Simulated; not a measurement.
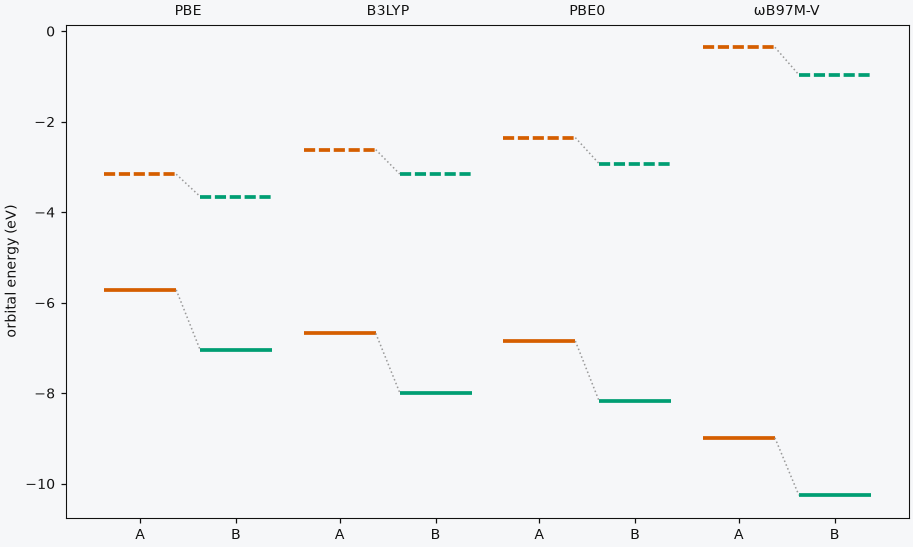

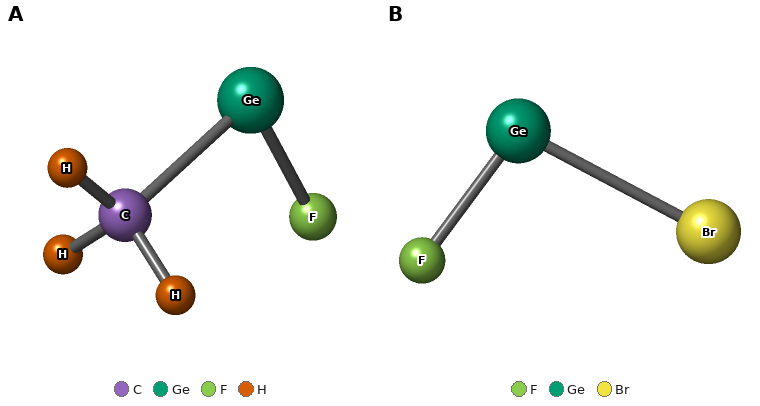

One change: A, CH₃FGe (SMILES [CH3][Ge][F]), becomes B, GeBrF (SMILES [F][Ge][Br]). CH₃ on Ge is replaced by Br. HOMO (solid) and LUMO (dashed) computed in def2-TZVPP at PBE0-D4/def2-TZVP geometries, both minima by their frequencies, gas phase.

Question: What does the change do to HOMO and LUMO?

Answer: PBE: the HOMO falls by 1.33 eV, the LUMO falls by 0.49 eV, and the separation goes from 2.56 to 3.39 eV. B3LYP: the HOMO falls by 1.31 eV, the LUMO falls by 0.54 eV, and the separation goes from 4.06 to 4.83 eV. PBE0: the HOMO falls by 1.34 eV, the LUMO falls by 0.58 eV, and the separation goes from 4.50 to 5.25 eV. ωB97M-V: the HOMO falls by 1.27 eV, the LUMO falls by 0.61 eV, and the separation goes from 8.63 to 9.29 eV.

Question: Do the functionals agree on the effect?

Answer: They agree on the direction for both levels; the HOMO shift lies between −1.34 and −1.27 eV and the LUMO shift between −0.61 and −0.49 eV, while the separations themselves differ by up to 6.1 eV between functionals.
